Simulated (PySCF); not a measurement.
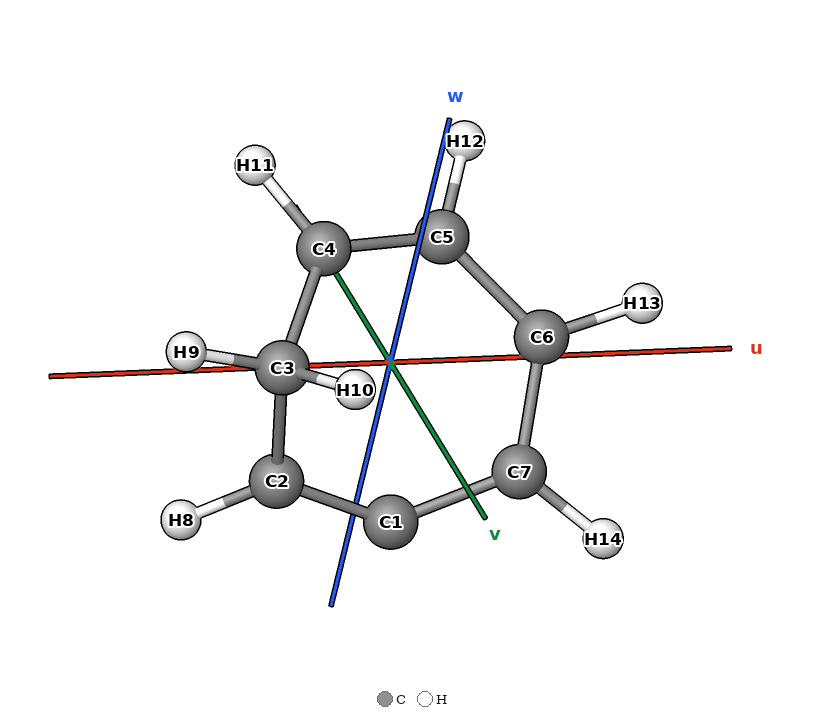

The lines u, v and w are the principal axes of the g tensor. Charge 0, doublet. The computed structure is the end point of a PBE0-D3(BJ)/def2-SVP optimisation. No frequency run is at hand to confirm it as a minimum. Method: UKS B3LYP, IGLO-III on C, pcH-1 on H, non-relativistic, mean-field spin-orbit, GIAO (PySCF 2.14.0).

**Along which axis does g lie farthest from the free-electron value?**

Along u (nearly parallel to the C4–C5 bond): the shift is −371 ppm.

Give the principal values and shifts.

| axis | g | shift (ppm) |
| --- | --- | --- |
| u | 2.00195 | −371 |
| v | 2.00258 | 265 |
| w | 2.00223 | −92 |

Cost: the PySCF run behind this (14 atoms in its input) took 45 s of wall time on one thread (processor not recorded).
